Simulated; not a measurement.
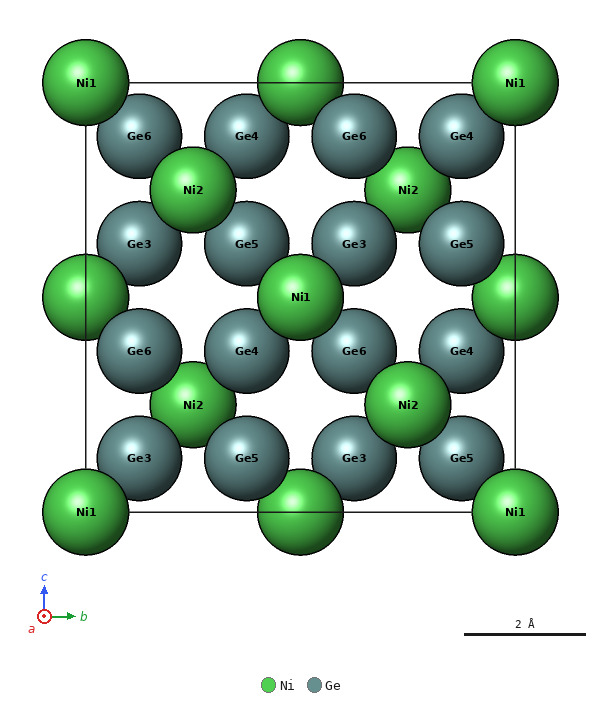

Fig. 1: The input geometry (spheres-only view of the cell 4 times as large as that of the calculation, set on its symmetry axes, along the a axis; atoms are numbered from 1 in the order of the input).

NiGe₂: single-point calculation (part 1 of 2)

The run: single-point calculation of NiGe₂ (6 atoms in the cell). Method and program: DFT r2SCAN, scalar-relativistic, plane waves, PAW, spin-polarised.

The structure was made by swapping elements on the sites of another compound; it need not be a known phase. It belongs to a series of runs on one base structure; here: cubic Laves (C15) type (Fd-3m, No. 227). Figures and captions count atoms from 1; the log counts them from 0 in places.

The program's output
```
Engine: dft, aarch64-unknown-linux-gnu
Pseudopotentials: kind: paw
Pseudopotential: Ni, paw, valence charge 18, recommended cutoff 500 eV (meta_gga), Ni.paw
Pseudopotential: Ge, paw, valence charge 14, recommended cutoff 500 eV (meta_gga), Ge.paw
Functional definition: r2SCAN
  parameter k0 = 0.174
  parameter k1 = 0.065
  parameter a1 = 4.9479
  exchange = r2scan_x(k0 = k0, k1 = k1, a1 = a1)
  correlation = r2scan_c
Crystal: 6 atoms, lattice volume = 89.543 Å³
Basis set: ecut = 500 eV, 2229 PW (Γ), exchange–correlation on 160×160×160 points (64 copies of the dense FFT grid, shifted against one another)
Bands: 58, of which v1, the nominal top of the filled ones, is band 46 counted from 1 (45 counted from 0)
Symmetry: 48 space group operations
Space group: Fd-3m (ITA 227), of the structure as read, at distance tolerance 4.5e-5 Å
Magnetic group: BNS 227.128 (UNI 1630), of the structure as read, at distance tolerance 4.5e-5 Å
k-points: 8 of 64
Non-local potential: Ni, projectors of the file, l = 0: 3, l = 1: 2, l = 2: 3, l = 3: 1
Non-local potential: Ge, projectors of the file, l = 0: 2, l = 1: 2, l = 2: 3, l = 3: 1
PAW form: soft (Blöchl's): semilocal exchange-correlation on the pseudo side does not see the compensation charge
PAW frozen core: Ni, regenerated for the run's functional (the file was generated under x = pbe(κ = 0.804, μ = 0.2195149727645171), c = pbe(β = 0.06672455060314922))
PAW frozen core: Ge, regenerated for the run's functional (the file was generated under x = pbe(κ = 0.804, μ = 0.2195149727645171), c = pbe(β = 0.06672455060314922))
PAW one-centre angular grid: Ni, 590 points (default); XC on 160 Gauss nodes
PAW one-centre angular grid: Ge, 590 points (default); XC on 160 Gauss nodes
Initial density: superposition of atomic densities (chi_scale 0.1, normalization cell)
Starting moments: Σ|m| = 4 μB on 2 of 6 sites
Initial wavefunctions: pseudopotential atomic-orbital guess
Functional: x = r2scan, c = r2scan; τ floored in thin density (d = 2e-4 eV/Å³)
SCF iter   1: F=-28878.134809 eV  HF=-28898.432334 eV  |F-HF|=2.03e1  |Δ(HF+E_count)|=         —  Δρ=2.01e-1 (↑2.57e-2 ↓2.01e-1)  dr2=2.55e1  dr2_τ=1.11e-1  dr2_m=9.45e0  M=0.664 μB ∫|m|=0.965 μB  β_m=0.30  ethr=3.10e-3  ⟨swp⟩=5.1  Hψ=3039  notcnv=0  defer=7
preconditioner: auto → Kerker (q_TF=auto, 2.741 Å⁻¹)  [metal: Δε(μ)=0.025 eV  Ē_g=20.235 eV  σ=0.100 eV  W_gap=0.14  n_scr=26 (ndim 8)  ℏωp=34.2 eV  f_vac=0.000  D(μ)=4.67/eV (n_scr^D=58)]
spin=Collinear: Kerker preconditioning applied to the charge; magnetization (m = ρ↑ − ρ↓) channel mixes plain (no charge-response kernel on spin).
SCF iter   2: F=-28895.608579 eV  HF=-28896.173371 eV  |F-HF|=5.65e-1  |Δ(HF+E_count)|=    2.26e0  Δρ=8.78e-2 (↑8.78e-2 ↓5.37e-2)  dr2=5.92e-1  dr2_τ=3.17e-2  dr2_m=3.97e0  M=1.211 μB ∫|m|=2.403 μB  β_m=0.43  ethr=3.10e-3  ⟨swp⟩=3.0  Hψ=2055  notcnv=0  defer=84
Mixer restart at iter 2: flushing history
preconditioner: auto → Resta (q_TF=auto, 2.741 Å⁻¹)  ε∞=3.9  [insulator: Δε(μ)=0.146 eV  Ē_g=20.100 eV  σ=0.100 eV  W_gap=0.60  n_scr=26 (ndim 8)  ℏωp=34.2 eV  f_vac=0.000  D(μ)=6.31/eV (n_scr^D=64)  ε∞_Penn≈3.9]
spin=Collinear: Resta preconditioning applied to the charge; magnetization (m = ρ↑ − ρ↓) channel mixes plain (no charge-response kernel on spin).
spin-set hold released at iteration 2 (the charge has settled, or the pull on large starting moments outlasts its swing): the magnetisation degrees of freedom join the quasi-Newton model from the next iteration; the mixer history was flushed
SCF iter   3: F=-28894.636253 eV  HF=-28896.520853 eV  |F-HF|=1.88e0  |Δ(HF+E_count)|=   3.47e-1  Δρ=9.29e-2 (↑3.46e-2 ↓9.29e-2)  dr2=3.31e0  dr2_τ=1.89e-2  dr2_m=3.25e0  M=0.790 μB ∫|m|=1.570 μB  β_m=0.43  ethr=6.43e-4  ⟨swp⟩=2.5  Hψ=1988  notcnv=0  defer=86  κ⁻¹=1.0e0(r=1)
SCF iter   4: F=-28896.129768 eV  HF=-28896.415261 eV  |F-HF|=2.85e-1  |Δ(HF+E_count)|=   1.06e-1  Δρ=6.75e-2 (↑3.68e-2 ↓6.75e-2)  dr2=1.19e0  dr2_τ=8.68e-3  dr2_m=2.18e0  M=0.818 μB ∫|m|=1.694 μB  β_m=0.66  ethr=6.43e-4  ⟨swp⟩=2.0  Hψ=1179  notcnv=0  defer=86  κ⁻¹=2.3e-2(r=2)
SCF iter   5: F=-28896.704882 eV  HF=-28896.629338 eV  |F-HF|=7.55e-2  |Δ(HF+E_count)|=   2.14e-1  Δρ=1.23e-2 (↑1.23e-2 ↓8.40e-3)  dr2=2.73e-1  dr2_τ=5.24e-4  dr2_m=3.83e-3  M=0.598 μB ∫|m|=1.433 μB  β_m=0.37  ethr=6.43e-4  ⟨swp⟩=2.2  Hψ=1303  notcnv=0  defer=86  κ⁻¹=1.2e-4(r=3)
SCF iter   6: F=-28896.904457 eV  HF=-28896.728368 eV  |F-HF|=1.76e-1  |Δ(HF+E_count)|=   9.90e-2  Δρ=8.72e-3 (↑8.72e-3 ↓2.00e-3)  dr2=6.87e-2  dr2_τ=7.35e-5  dr2_m=1.12e-2  M=0.460 μB ∫|m|=1.239 μB  β_m=0.30  ethr=2.97e-4  ⟨swp⟩=2.0  Hψ=1181  notcnv=0  defer=86  κ⁻¹=1.2e-4(r=4)
SCF iter   7: F=-28896.899499 eV  HF=-28896.917913 eV  |F-HF|=1.84e-2  |Δ(HF+E_count)|=   1.90e-1  Δρ=7.80e-3 (↑7.80e-3 ↓5.76e-3)  dr2=1.36e-1  dr2_τ=1.96e-4  dr2_m=2.96e-3  M=0.286 μB ∫|m|=0.903 μB  β_m=0.30  ethr=7.47e-5  ⟨swp⟩=2.0  Hψ=1738  notcnv=0  defer=86  κ⁻¹=4.3e-5(r=5)
SCF iter   8: F=-28896.903343 eV  HF=-28896.938674 eV  |F-HF|=3.53e-2  |Δ(HF+E_count)|=   2.08e-2  Δρ=6.99e-3 (↑6.99e-3 ↓6.58e-3)  dr2=1.34e-1  dr2_τ=2.17e-4  dr2_m=2.55e-3  M=0.279 μB ∫|m|=0.842 μB  β_m=0.30  ethr=7.47e-5  ⟨swp⟩=1.0  Hψ=1021  notcnv=0  defer=86  κ⁻¹=2.6e-6(r=6)
SCF iter   9: F=-28897.000135 eV  HF=-28896.993410 eV  |F-HF|=6.73e-3  |Δ(HF+E_count)|=   5.47e-2  Δρ=4.89e-3 (↑1.21e-3 ↓4.89e-3)  dr2=1.36e-2  dr2_τ=5.61e-5  dr2_m=7.18e-3  M=0.257 μB ∫|m|=0.626 μB  β_m=1.20  ethr=7.47e-5  ⟨swp⟩=2.0  Hψ=1434  notcnv=0  defer=86  κ⁻¹=9.2e-7(r=7)
SCF iter  10: F=-28897.017861 eV  HF=-28897.019089 eV  |F-HF|=1.23e-3  |Δ(HF+E_count)|=   2.57e-2  Δρ=4.95e-3 (↑2.79e-3 ↓4.95e-3)  dr2=4.48e-3  dr2_τ=7.68e-5  dr2_m=1.22e-2  M=0.174 μB ∫|m|=0.398 μB  β_m=1.20  ethr=1.48e-5  ⟨swp⟩=2.0  Hψ=1788  notcnv=0  defer=86  κ⁻¹=6.1e-7(r=8)
SCF iter  11: F=-28897.022610 eV  HF=-28897.020824 eV  |F-HF|=1.79e-3  |Δ(HF+E_count)|=   1.74e-3  Δρ=2.98e-3 (↑2.98e-3 ↓2.97e-3)  dr2=1.12e-5  dr2_τ=4.09e-5  dr2_m=7.27e-3  M=0.145 μB ∫|m|=0.338 μB  β_m=1.20  ethr=4.87e-6  ⟨swp⟩=1.7  Hψ=1065  notcnv=0  defer=86  κ⁻¹=5.9e-7(r=8)
SCF iter  12: F=-28897.024449 eV  HF=-28897.023866 eV  |F-HF|=5.83e-4  |Δ(HF+E_count)|=   3.04e-3  Δρ=2.18e-3 (↑2.18e-3 ↓1.34e-3)  dr2=5.54e-4  dr2_τ=1.40e-5  dr2_m=2.53e-3  M=0.104 μB ∫|m|=0.237 μB  β_m=1.20  ethr=1.22e-8  ⟨swp⟩=3.0  Hψ=1939  notcnv=0  defer=86  κ⁻¹=2.9e-7(r=8)
SCF iter  13: F=-28897.025997 eV  HF=-28897.025569 eV  |F-HF|=4.28e-4  |Δ(HF+E_count)|=   1.70e-3  Δρ=9.12e-4 (↑9.12e-4 ↓8.36e-4)  dr2=1.17e-5  dr2_τ=3.52e-6  dr2_m=6.18e-4  M=0.074 μB ∫|m|=0.159 μB  β_m=1.20  ethr=1.22e-8  ⟨swp⟩=3.0  Hψ=1806  notcnv=0  defer=86  κ⁻¹=2.8e-6(r=8)
SCF iter  14: F=-28897.026576 eV  HF=-28897.026445 eV  |F-HF|=1.31e-4  |Δ(HF+E_count)|=   8.76e-4  Δρ=3.63e-4 (↑2.22e-4 ↓3.63e-4)  dr2=2.44e-5  dr2_τ=4.53e-7  dr2_m=6.42e-5  M=0.042 μB ∫|m|=0.085 μB  β_m=1.20  ethr=1.22e-8  ⟨swp⟩=3.0  Hψ=1798  notcnv=0  defer=86  κ⁻¹=3.8e-6(r=8)
SCF iter  15: F=-28897.026776 eV  HF=-28897.026749 eV  |F-HF|=2.72e-5  |Δ(HF+E_count)|=   3.05e-4  Δρ=1.19e-4 (↑1.19e-4 ↓3.42e-5)  dr2=1.48e-5  dr2_τ=2.09e-8  dr2_m=2.56e-6  M=0.017 μB ∫|m|=0.033 μB  β_m=1.20  ethr=1.22e-8  ⟨swp⟩=3.0  Hψ=1757  notcnv=0  defer=86  κ⁻¹=1.2e-6(r=8)
SCF iter  16: F=-28897.026806 eV  HF=-28897.026801 eV  |F-HF|=5.58e-6  |Δ(HF+E_count)|=   5.16e-5  Δρ=9.55e-5 (↑9.55e-5 ↓2.88e-5)  dr2=5.70e-6  dr2_τ=2.04e-8  dr2_m=2.50e-6  M=0.009 μB ∫|m|=0.016 μB  β_m=1.20  ethr=1.22e-8  ⟨swp⟩=2.1  Hψ=1582  notcnv=0  defer=86  κ⁻¹=4.1e-7(r=8)
SCF iter  17: F=-28897.026813 eV  HF=-28897.026811 eV  |F-HF|=1.98e-6  |Δ(HF+E_count)|=   1.02e-5  Δρ=4.80e-5 (↑1.44e-5 ↓4.80e-5)  dr2=2.59e-6  dr2_τ=5.53e-9  dr2_m=3.55e-7  M=0.006 μB ∫|m|=0.011 μB  β_m=1.20  ethr=6.19e-9  ⟨swp⟩=2.0  Hψ=1091  notcnv=0  defer=86  κ⁻¹=2.3e-5(r=8)
SCF iter  18: F=-28897.026818 eV  HF=-28897.026817 eV  |F-HF|=5.93e-7  |Δ(HF+E_count)|=   6.11e-6  Δρ=8.25e-6 (↑6.38e-6 ↓8.25e-6)  dr2=2.35e-8  dr2_τ=2.61e-10  dr2_m=3.66e-8  M=0.002 μB ∫|m|=0.004 μB  β_m=1.20  ethr=1.09e-10  ⟨swp⟩=8.7  Hψ=5090  notcnv=0  κ⁻¹=7.4e-6(r=8)
SCF iter  19: F=-28897.026818 eV  HF=-28897.026818 eV  |F-HF|=5.80e-8  |Δ(HF+E_count)|=   9.82e-7  Δρ=1.22e-5 (↑2.71e-6 ↓1.22e-5)  dr2=7.88e-8  dr2_τ=2.82e-10  dr2_m=3.27e-8  M=0.001 μB ∫|m|=0.002 μB  β_m=0.92  ethr=2.55e-11  ⟨swp⟩=5.0  Hψ=3665  notcnv=0  κ⁻¹=1.2e-6(r=8)
iter 20 did not close the SCF: its close was put off for a magnetic moment that had not settled (scf_convergence_deferred on its scf_iter line)
SCF iter  20: F=-28897.026818 eV  HF=-28897.026818 eV  |F-HF|=9.60e-9  |Δ(HF+E_count)|=   1.77e-7  Δρ=2.86e-6 (↑2.86e-6 ↓1.86e-6)  dr2=1.38e-8  dr2_τ=4.92e-11  dr2_m=1.24e-9  M=-0.000 μB ∫|m|=0.000 μB  β_m=1.20  ethr=2.55e-11  ⟨swp⟩=5.0  Hψ=3703  notcnv=0  κ⁻¹=9.2e-7(r=8)
iter 21 did not close the SCF: its close was put off for a magnetic moment that had not settled (scf_convergence_deferred on its scf_iter line)
SCF iter  21: F=-28897.026818 eV  HF=-28897.026818 eV  |F-HF|=4.92e-8  |Δ(HF+E_count)|=   7.09e-8  Δρ=2.29e-6 (↑2.29e-6 ↓1.55e-6)  dr2=8.82e-10  dr2_τ=1.26e-11  dr2_m=2.73e-9  M=-0.001 μB ∫|m|=0.001 μB  β_m=1.20  ethr=1.50e-11  ⟨swp⟩=2.1  Hψ=3237  notcnv=0  κ⁻¹=4.6e-7(r=8)
iter 22 did not close the SCF: its close was put off for a magnetic moment that had not settled (scf_convergence_deferred on its scf_iter line)
SCF iter  22: F=-28897.026818 eV  HF=-28897.026818 eV  |F-HF|=9.15e-9  |Δ(HF+E_count)|=   7.26e-8  Δρ=2.25e-6 (↑2.25e-6 ↓1.50e-6)  dr2=6.89e-10  dr2_τ=1.08e-11  dr2_m=2.83e-9  M=-0.000 μB ∫|m|=0.001 μB  β_m=0.44  ethr=1.00e-12  ⟨swp⟩=2.0  Hψ=2846  notcnv=0  κ⁻¹=6.8e-7(r=8)
iter 23 did not close the SCF: its close was put off for a magnetic moment that had not settled (scf_convergence_deferred on its scf_iter line)
SCF iter  23: F=-28897.026818 eV  HF=-28897.026818 eV  |F-HF|=4.00e-10  |Δ(HF+E_count)|=   2.14e-8  Δρ=4.86e-7 (↑3.86e-7 ↓4.86e-7)  dr2=8.30e-11  dr2_τ=1.69e-12  dr2_m=1.26e-10  M=0.000 μB ∫|m|=0.000 μB  β_m=0.34  ethr=1.00e-12  ⟨swp⟩=2.0  Hψ=2891  notcnv=0  κ⁻¹=3.0e-6(r=8)
SCF iter  24: F=-28897.026818 eV  HF=-28897.026818 eV  |F-HF|=3.20e-10  |Δ(HF+E_count)|=  2.91e-11  Δρ=3.08e-7 (↑3.08e-7 ↓2.37e-7)  dr2=5.41e-11  dr2_τ=7.14e-13  dr2_m=3.73e-11  M=0.000 μB ∫|m|=0.000 μB  ethr=1.00e-12  ⟨swp⟩=1.0  Hψ=2060  notcnv=0
WARN: the starting moments were not kept: the SCF closed with an absolute magnetisation of 8.0e-5 μB, where they sum to 4 μB in size (2 sites). That is at most 0.1 of that sum. Measured as dr2_m measures the in/out step, that magnetisation stands 4.9e-9 eV from none, at or under the dr2_threshold of 1.0e-7 eV: it is no larger than a step whose dr2_m would equal this threshold. The system may hold no moment; this SCF shows only that its start led to no more than that. To try another start: raise the starting moments (crystal.atoms[].spin, magnetization.per_species, magnetization.initial_magnetization, or on a non-collinear deck that types none of these the spinor_matrix: blocks that start its atoms; where the total moment is fixed, keep their sum and leave initial_magnetization as it is; typed ones take the place of any that the run laid by itself, positive ones on a crystal's lanthanoids without a Hubbard term where scf.initial_density.shell_occupations: [] is typed) or, if the notice of its spin-set hold's release reads "site moments contracting" or "site moments show no strong build", lengthen the hold (scf.mixing.spin_hold: { on: { confirm: 4 } }). Each may lead to a state that holds a moment. A second SCF, from the converged charge density, with the starting moments and any scf.initial_density.shell_occupations laid on it anew, would have followed, and was not run: the deck does not ask for one (magnetization.retry_lost_moments is false, the default). To let it run, set magnetization.retry_lost_moments: true and run the deck again, where that key's refused combinations let it; where memory then withholds it, that run's warning says so.
SCF 1 converged in 24 iterations: F = -28897.026818 eV  dr2 = 5.41e-11
  greatest PAW one-centre occupation: 1.002 electrons in one spin orbital (limit 2), on the Ni atom at site 1 (counted from 0), in its partial waves of l = 1
```

The r2SCAN single point behind this (6 atoms in its input) took 43 s on one thread of Arm Neoverse V2, with a peak memory of 0.69 GiB. Launch command: `dft run input.yaml --threads 1 --pin off --max-ram 3072MiB --backend cpu --events-out ev --progress --plain --runs-dir out`. The host was shared, so the time is rough. The program was a development build.
